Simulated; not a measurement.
Geometry relaxation of CuSn$_{2}$ (part 1 of 3)

System: CuSn$_{2}$ (I4/mmm, 3 atoms in the cell).
Method: DFT PBEsol, scalar-relativistic, plane waves, PAW, no spin polarisation.

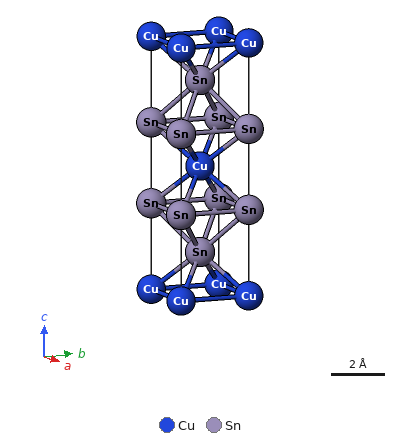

Fig. 1: The starting structure (ball-and-stick view of the cell 2 times as large as that of the calculation, set on its symmetry axes, seen slightly off an axis). An atom can appear more than once, as a periodic image.

Input:
```yaml
crystal:
  lattice:
    - [-1.4177777593, 1.4177777593, 4.9233921992]
    - [1.4177777593, -1.4177777593, 4.9233921992]
    - [1.4177777593, 1.4177777593, -4.9233921992]
  atoms:
    - { symbol: Cu, position: [0.0, 0.0, 0.0] }
    - { symbol: Sn, position: [0.34, 0.34, 0.0] }
    - { symbol: Sn, position: [0.66, 0.66, 0.0] }
basis:
  ecutwfc: 420
kpoints:
  mp_grid: { grid: [10, 10, 10] }
hamiltonian:
  xc: pbesol
scf:
  occupations: { method: gaussian, width: 0.1 }
output:
  forces: true
  stress: true
  eigenvalues: true
relax:
  adjacent_minimum: "off"
  f_tol: 0.05
  max_steps: 80
  cell: { stress_tol: 0.5 }
```

Hardware: 2 threads of Oxide Virtual Turin-like (Zen 5), 32 GiB of memory available, shared host.

Launched with:
```bash
dft run input.yaml --threads 2 --pin off --max-ram 6144MiB --backend cpu --events-out ev --progress --plain --runs-dir out
```

The program's output:
```
basis.fft_grid_basis auto: the FFT boxes are laid along the combinations [[1, 0, 1], [0, 1, 1], [0, 0, 1]] of the cell's own vectors, 2.836, 2.836 and 5.316 Å long. The dense box has 20×20×36 points. Along the cell's own vectors, as sized, it would have 36×36×36, 3.24 times as many. Of the 16 symmetry operations that the crystal satisfies within crystal.symmetry.tolerance (time reversal apart; of a slab, those that keep its plane) the dense box along the cell's own vectors carries 16, and the one as laid loses 12 of those. basis.fft_grid_basis: typed keeps the cell's own vectors: state it where this run's energies or levels are differenced outside the engine with another run's, or held beside a run that keeps those vectors.
Engine: dft, x86_64-unknown-linux-gnu
Pseudopotentials: kind: paw
Pseudopotential: Cu, paw, valence charge 19, recommended cutoff 420 eV (normal), Cu.paw
Pseudopotential: Sn, paw, valence charge 14, recommended cutoff 420 eV (normal), Sn.paw
Functional definition: PBEsol
  exchange = pbesol_x
  correlation = pbesol_c
Crystal: 3 atoms, lattice volume = 39.586 Å³
Basis set: ecut = 420 eV, 765 PW (Γ), FFT grids on a1+a3, a2+a3, a3, exchange–correlation on 40×40×72 points (8 copies of the dense FFT grid, shifted against one another)
Bands: 29, of which v1, the nominal top of the filled ones, is band 24 counted from 1 (23 counted from 0)
Symmetry: 16 space group operations
Space group: I4/mmm (ITA 139), of the structure as read, at distance tolerance 3.4e-5 Å
k-points: 102 of 1000
Non-local potential: Cu, projectors of the file, l = 0: 3, l = 1: 2, l = 2: 3, l = 3: 1
Non-local potential: Sn, projectors of the file, l = 0: 2, l = 1: 2, l = 2: 2, l = 3: 2
PAW form: soft (Blöchl's): semilocal exchange-correlation on the pseudo side does not see the compensation charge
PAW frozen core: Cu, regenerated for the run's functional, and the local potential with it (the file was generated under x = pbe(κ = 0.804, μ = 0.2195149727645171), c = pbe(β = 0.06672455060314922))
PAW frozen core: Sn, regenerated for the run's functional, and the local potential with it (the file was generated under x = pbe(κ = 0.804, μ = 0.2195149727645171), c = pbe(β = 0.06672455060314922))
PAW one-centre angular grid: Cu, 590 points (default); XC on 64 Gauss nodes
PAW one-centre angular grid: Sn, 590 points (default); XC on 64 Gauss nodes
Initial density: superposition of atomic densities (neutral atoms: chi_scale 0, normalization atom), corrected by the library's trained network
Initial wavefunctions: pseudopotential atomic-orbital guess
Functional: x = pbesol(κ = 0.804, μ = 0.12345679012345678), c = pbesol(β = 0.046)
SCF iter   1: F=—  HF=-18483.214372 eV  |F-HF|=—  |Δ(HF+E_count)|=         —  Δρ=1.27e-2  dr2=3.72e-2  ethr=1.77e-3  ⟨swp⟩=6.8  Hψ=12920  notcnv=0
preconditioner: auto → Kerker (q_TF=auto, 2.807 Å⁻¹)  [metal: Δε(μ)=0.036 eV  Ē_g=19.538 eV  σ=0.100 eV  W_gap=0.20  n_scr=12 (ndim 8)  ℏωp=36.9 eV  f_vac=0.000  D(μ)=0.67/eV (n_scr^D=2)]
SCF iter   2: F=—  HF=-18483.209546 eV  |F-HF|=—  |Δ(HF+E_count)|=   4.83e-3  Δρ=8.87e-3  dr2=1.80e-2  ethr=7.91e-5  ⟨swp⟩=2.0  Hψ=6579  notcnv=0  defer=113
SCF iter   3: F=—  HF=-18483.204671 eV  |F-HF|=—  |Δ(HF+E_count)|=   4.87e-3  Δρ=3.20e-3  dr2=2.53e-3  ethr=3.84e-5  ⟨swp⟩=2.0  Hψ=5501  notcnv=0  defer=113
SCF iter   4: F=—  HF=-18483.203807 eV  |F-HF|=—  |Δ(HF+E_count)|=   8.64e-4  Δρ=7.68e-4  dr2=1.59e-4  ethr=5.38e-6  ⟨swp⟩=2.1  Hψ=4419  notcnv=0  defer=113
SCF iter   5: F=—  HF=-18483.203765 eV  |F-HF|=—  |Δ(HF+E_count)|=   4.18e-5  Δρ=3.64e-4  dr2=3.71e-5  ethr=3.39e-7  ⟨swp⟩=2.0  Hψ=4709  notcnv=0  defer=113
SCF iter   6: F=—  HF=-18483.203758 eV  |F-HF|=—  |Δ(HF+E_count)|=   7.37e-6  Δρ=4.88e-5  dr2=4.65e-7  ethr=7.90e-8  ⟨swp⟩=2.0  Hψ=3398  notcnv=0  defer=113
SCF iter   7: F=—  HF=-18483.203758 eV  |F-HF|=—  |Δ(HF+E_count)|=   4.05e-7  Δρ=2.82e-5  dr2=1.90e-7  ethr=2.13e-10  ⟨swp⟩=9.2  Hψ=15039  notcnv=0
SCF iter   8: F=-18483.203758 eV  HF=-18483.203758 eV  |F-HF|=3.88e-9  |Δ(HF+E_count)|=   4.00e-8  Δρ=4.10e-6  dr2=5.52e-9  ethr=2.13e-10  ⟨swp⟩=4.5  Hψ=9353  notcnv=0
SCF 1 converged in 8 iterations: F = -18483.203758 eV  dr2 = 5.52e-9
  greatest PAW one-centre occupation: 1.000 electrons in one spin orbital (limit 2), on the Cu atom at site 0 (counted from 0), in its partial waves of l = 0
relax step   1: F+E_penalty+E_count = -18483.20375842 eV  Δ(F+E_penalty+E_count) = +0.000e0 eV  max|allowed force component| = 3.963e0 eV/Å  Δτ_max = 0.0000 Å  P = +99.658 GPa  Ω = 39.586 Å³  (8 SCF iters, dr2 threshold 1.00e-7 eV, accepted)
Crystal: 3 atoms, lattice volume = 45.280 Å³
Basis set: ecut = 420 eV, 869 PW (Γ), FFT grids on a1+a3, a2+a3, a3, exchange–correlation on 40×40×72 points (8 copies of the dense FFT grid, shifted against one another)
Initial density: handed on by an earlier stage of this run
Initial wavefunctions: those handed on with the density
iter 1 solved again at ethr=8.52e-4 eV; its pass at ethr=3.10e-3 eV (dr2=4.01e-1 eV) is discarded
SCF iter   1: F=—  HF=-18486.163687 eV  |F-HF|=—  |Δ(HF+E_count)|=         —  Δρ=2.97e-2  dr2=3.97e-1  ethr=8.52e-4  ⟨swp⟩=1.0  Hψ=17144  notcnv=0
preconditioner: auto → Kerker (q_TF=auto, 2.745 Å⁻¹)  [metal: Δε(μ)=0.026 eV  Ē_g=18.844 eV  σ=0.100 eV  W_gap=0.15  n_scr=12 (ndim 8)  ℏωp=34.5 eV  f_vac=0.000  D(μ)=1.50/eV (n_scr^D=12)]
SCF iter   2: F=—  HF=-18486.129762 eV  |F-HF|=—  |Δ(HF+E_count)|=   3.39e-2  Δρ=2.11e-2  dr2=8.39e-2  ethr=8.45e-4  ⟨swp⟩=3.0  Hψ=4690  notcnv=0  defer=1
SCF iter   3: F=—  HF=-18486.099899 eV  |F-HF|=—  |Δ(HF+E_count)|=   2.99e-2  Δρ=7.38e-3  dr2=4.19e-2  ethr=1.78e-4  ⟨swp⟩=2.0  Hψ=6560  notcnv=0  defer=111
SCF iter   4: F=—  HF=-18486.092692 eV  |F-HF|=—  |Δ(HF+E_count)|=   7.21e-3  Δρ=3.22e-3  dr2=3.45e-3  ethr=8.92e-5  ⟨swp⟩=2.0  Hψ=3381  notcnv=0  defer=111
SCF iter   5: F=—  HF=-18486.093127 eV  |F-HF|=—  |Δ(HF+E_count)|=   4.34e-4  Δρ=8.54e-4  dr2=4.82e-4  ethr=7.34e-6  ⟨swp⟩=2.7  Hψ=4987  notcnv=0  defer=113
SCF iter   6: F=—  HF=-18486.092959 eV  |F-HF|=—  |Δ(HF+E_count)|=   1.68e-4  Δρ=6.79e-4  dr2=1.81e-4  ethr=1.03e-6  ⟨swp⟩=2.9  Hψ=5209  notcnv=0  defer=113
SCF iter   7: F=—  HF=-18486.092961 eV  |F-HF|=—  |Δ(HF+E_count)|=   1.98e-6  Δρ=9.76e-5  dr2=4.09e-6  ethr=3.85e-7  ⟨swp⟩=2.0  Hψ=3461  notcnv=0  defer=113
SCF iter   8: F=-18486.092960 eV  HF=-18486.092960 eV  |F-HF|=1.14e-7  |Δ(HF+E_count)|=   9.53e-7  Δρ=1.46e-5  dr2=1.60e-7  ethr=6.38e-10  ⟨swp⟩=7.7  Hψ=15889  notcnv=0
SCF 2 converged in 8 iterations: F = -18486.092960 eV  dr2 = 1.60e-7
relax step   2: F+E_penalty+E_count = -18486.09295990 eV  Δ(F+E_penalty+E_count) = -2.889e0 eV  max|allowed force component| = 7.369e-1 eV/Å  Δτ_max = 0.0830 Å  P = +48.600 GPa  Ω = 45.280 Å³  energy of the carried Pulay correction = -7.923e-3 eV  (8 SCF iters, dr2 threshold 3.00e-7 eV, accepted)
Crystal: 3 atoms, lattice volume = 50.405 Å³
Basis set: ecut = 420 eV, 983 PW (Γ), FFT grids on a1+a3, a2+a3, a3, exchange–correlation on 40×40×72 points (8 copies of the dense FFT grid, shifted against one another)
iter 1 solved again at ethr=5.66e-4 eV; its pass at ethr=3.10e-3 eV (dr2=2.66e-1 eV) is discarded
SCF iter   1: F=—  HF=-18487.303648 eV  |F-HF|=—  |Δ(HF+E_count)|=         —  Δρ=2.41e-2  dr2=2.64e-1  ethr=5.66e-4  ⟨swp⟩=1.0  Hψ=17672  notcnv=0
preconditioner: auto → Kerker (q_TF=auto, 2.697 Å⁻¹)  [metal: Δε(μ)=0.022 eV  Ē_g=18.134 eV  σ=0.100 eV  W_gap=0.12  n_scr=12 (ndim 8)  ℏωp=32.7 eV  f_vac=0.000  D(μ)=1.36/eV (n_scr^D=10)]
SCF iter   2: F=—  HF=-18487.285276 eV  |F-HF|=—  |Δ(HF+E_count)|=   1.84e-2  Δρ=1.72e-2  dr2=6.25e-2  ethr=5.62e-4  ⟨swp⟩=2.6  Hψ=4790  notcnv=0
SCF iter   3: F=—  HF=-18487.262139 eV  |F-HF|=—  |Δ(HF+E_count)|=   2.31e-2  Δρ=4.35e-3  dr2=1.64e-2  ethr=1.33e-4  ⟨swp⟩=2.0  Hψ=6491  notcnv=0  defer=104
SCF iter   4: F=—  HF=-18487.258753 eV  |F-HF|=—  |Δ(HF+E_count)|=   3.39e-3  Δρ=1.52e-3  dr2=1.08e-3  ethr=3.50e-5  ⟨swp⟩=2.0  Hψ=3494  notcnv=0  defer=104
SCF iter   5: F=—  HF=-18487.259154 eV  |F-HF|=—  |Δ(HF+E_count)|=   4.01e-4  Δρ=9.00e-4  dr2=4.72e-4  ethr=2.29e-6  ⟨swp⟩=2.0  Hψ=5223  notcnv=0  defer=104
SCF iter   6: F=—  HF=-18487.259082 eV  |F-HF|=—  |Δ(HF+E_count)|=   7.24e-5  Δρ=9.40e-5  dr2=1.38e-5  ethr=1.01e-6  ⟨swp⟩=1.9  Hψ=3118  notcnv=0  defer=104
SCF iter   7: F=—  HF=-18487.259060 eV  |F-HF|=—  |Δ(HF+E_count)|=   2.16e-5  Δρ=7.89e-5  dr2=2.48e-6  ethr=2.94e-8  ⟨swp⟩=2.9  Hψ=4879  notcnv=0  defer=104
SCF iter   8: F=-18487.259060 eV  HF=-18487.259060 eV  |F-HF|=4.09e-8  |Δ(HF+E_count)|=   4.41e-7  Δρ=1.07e-5  dr2=6.82e-8  ethr=6.38e-10  ⟨swp⟩=7.1  Hψ=14883  notcnv=0
SCF 3 converged in 8 iterations: F = -18487.259060 eV  dr2 = 6.82e-8
relax step   3: F+E_penalty+E_count = -18487.25905977 eV  Δ(F+E_penalty+E_count) = -1.166e0 eV  max|allowed force component| = 3.555e-1 eV/Å  Δτ_max = 0.0208 Å  P = +23.912 GPa  Ω = 50.405 Å³  energy of the carried Pulay correction = -1.420e-2 eV  (8 SCF iters, dr2 threshold 3.00e-7 eV, accepted)
Crystal: 3 atoms, lattice volume = 55.684 Å³
Basis set: ecut = 420 eV, 1111 PW (Γ), FFT grids on a1+a3, a2+a3, a3, exchange–correlation on 40×40×72 points (8 copies of the dense FFT grid, shifted against one another)
iter 1 solved again at ethr=4.76e-4 eV; its pass at ethr=3.10e-3 eV (dr2=2.24e-1 eV) is discarded
SCF iter   1: F=—  HF=-18487.821436 eV  |F-HF|=—  |Δ(HF+E_count)|=         —  Δρ=2.11e-2  dr2=2.21e-1  ethr=4.76e-4  ⟨swp⟩=1.0  Hψ=17508  notcnv=0
preconditioner: auto → Kerker (q_TF=auto, 2.652 Å⁻¹)  [metal: Δε(μ)=0.021 eV  Ē_g=17.575 eV  σ=0.100 eV  W_gap=0.12  n_scr=20 (ndim 8)  ℏωp=31.1 eV  f_vac=0.000  D(μ)=2.01/eV (n_scr^D=12)]
SCF iter   2: F=—  HF=-18487.806299 eV  |F-HF|=—  |Δ(HF+E_count)|=   1.51e-2  Δρ=1.40e-2  dr2=4.56e-2  ethr=4.71e-4  ⟨swp⟩=2.2  Hψ=4284  notcnv=0
SCF iter   3: F=—  HF=-18487.788138 eV  |F-HF|=—  |Δ(HF+E_count)|=   1.82e-2  Δρ=3.86e-3  dr2=1.37e-2  ethr=9.70e-5  ⟨swp⟩=2.0  Hψ=6439  notcnv=0  defer=60
SCF iter   4: F=—  HF=-18487.784836 eV  |F-HF|=—  |Δ(HF+E_count)|=   3.30e-3  Δρ=1.14e-3  dr2=9.00e-4  ethr=2.92e-5  ⟨swp⟩=2.0  Hψ=3460  notcnv=0  defer=60
SCF iter   5: F=—  HF=-18487.785101 eV  |F-HF|=—  |Δ(HF+E_count)|=   2.65e-4  Δρ=7.17e-4  dr2=3.57e-4  ethr=1.92e-6  ⟨swp⟩=2.0  Hψ=5225  notcnv=0  defer=60
SCF iter   6: F=—  HF=-18487.785046 eV  |F-HF|=—  |Δ(HF+E_count)|=   5.57e-5  Δρ=8.92e-5  dr2=7.89e-6  ethr=7.60e-7  ⟨swp⟩=2.0  Hψ=3223  notcnv=0  defer=60
SCF iter   7: F=—  HF=-18487.785011 eV  |F-HF|=—  |Δ(HF+E_count)|=   3.51e-5  Δρ=5.69e-5  dr2=1.59e-6  ethr=1.68e-8  ⟨swp⟩=2.2  Hψ=4786  notcnv=0  defer=60
SCF iter   8: F=-18487.785010 eV  HF=-18487.785010 eV  |F-HF|=1.33e-8  |Δ(HF+E_count)|=   2.97e-7  Δρ=6.01e-6  dr2=2.39e-8  ethr=6.38e-10  ⟨swp⟩=6.8  Hψ=14706  notcnv=0
SCF 4 converged in 8 iterations: F = -18487.785010 eV  dr2 = 2.39e-8
relax step   4: F+E_penalty+E_count = -18487.78501038 eV  Δ(F+E_penalty+E_count) = -5.260e-1 eV  max|allowed force component| = 2.542e-1 eV/Å  Δτ_max = 0.0194 Å  P = +7.879 GPa  Ω = 55.684 Å³  energy of the carried Pulay correction = -1.998e-2 eV  (8 SCF iters, dr2 threshold 3.00e-7 eV, accepted)
Crystal: 3 atoms, lattice volume = 58.790 Å³
Basis set: ecut = 420 eV, 1143 PW (Γ), FFT grids on a1+a3, a2+a3, a3, exchange–correlation on 40×40×72 points (8 copies of the dense FFT grid, shifted against one another)
iter 1 solved again at ethr=1.21e-4 eV; its pass at ethr=3.10e-3 eV (dr2=5.68e-2 eV) is discarded
SCF iter   1: F=—  HF=-18487.888763 eV  |F-HF|=—  |Δ(HF+E_count)|=         —  Δρ=1.03e-2  dr2=5.83e-2  ethr=1.21e-4  ⟨swp⟩=2.0  Hψ=15057  notcnv=0
preconditioner: auto → Kerker (q_TF=auto, 2.628 Å⁻¹)  [metal: Δε(μ)=0.036 eV  Ē_g=17.263 eV  σ=0.100 eV  W_gap=0.20  n_scr=20 (ndim 8)  ℏωp=30.2 eV  f_vac=0.000  D(μ)=2.02/eV (n_scr^D=12)]
SCF iter   2: F=—  HF=-18487.885084 eV  |F-HF|=—  |Δ(HF+E_count)|=   3.68e-3  Δρ=6.32e-3  dr2=9.50e-3  ethr=1.21e-4  ⟨swp⟩=2.0  Hψ=4213  notcnv=0
SCF iter   3: F=—  HF=-18487.880370 eV  |F-HF|=—  |Δ(HF+E_count)|=   4.71e-3  Δρ=2.07e-3  dr2=4.31e-3  ethr=2.02e-5  ⟨swp⟩=2.0  Hψ=6104  notcnv=0
SCF iter   4: F=—  HF=-18487.879260 eV  |F-HF|=—  |Δ(HF+E_count)|=   1.11e-3  Δρ=5.57e-4  dr2=4.35e-4  ethr=9.18e-6  ⟨swp⟩=2.0  Hψ=3390  notcnv=0
SCF iter   5: F=—  HF=-18487.879276 eV  |F-HF|=—  |Δ(HF+E_count)|=   1.61e-5  Δρ=2.10e-4  dr2=5.27e-5  ethr=9.26e-7  ⟨swp⟩=2.0  Hψ=3536  notcnv=0
SCF iter   6: F=—  HF=-18487.879234 eV  |F-HF|=—  |Δ(HF+E_count)|=   4.24e-5  Δρ=4.26e-5  dr2=2.12e-6  ethr=1.12e-7  ⟨swp⟩=2.3  Hψ=4131  notcnv=0
SCF iter   7: F=-18487.879233 eV  HF=-18487.879233 eV  |F-HF|=5.13e-8  |Δ(HF+E_count)|=   3.05e-7  Δρ=1.09e-5  dr2=9.31e-8  ethr=6.38e-10  ⟨swp⟩=8.1  Hψ=15199  notcnv=0
SCF 5 converged in 7 iterations: F = -18487.879233 eV  dr2 = 9.31e-8
relax step   5: F+E_penalty+E_count = -18487.87923343 eV  Δ(F+E_penalty+E_count) = -9.422e-2 eV  max|allowed force component| = 2.221e-1 eV/Å  Δτ_max = 0.0180 Å  P = +0.734 GPa  Ω = 58.790 Å³  energy of the carried Pulay correction = -2.309e-2 eV  (7 SCF iters, dr2 threshold 3.00e-7 eV, accepted)
Crystal: 3 atoms, lattice volume = 59.354 Å³
Basis set: ecut = 420 eV, 1151 PW (Γ), FFT grids on a1+a3, a2+a3, a3, exchange–correlation on 40×40×72 points (8 copies of the dense FFT grid, shifted against one another)
iter 1 solved again at ethr=2.94e-6 eV; its pass at ethr=3.10e-3 eV (dr2=1.38e-3 eV) is discarded
```

Run time: the PBEsol cell relaxation behind this (3 atoms in its input) took 59 s on 2 threads of virtual AMD Turin (Zen 5). The machine was shared, so the time is rough. The program was a development build.
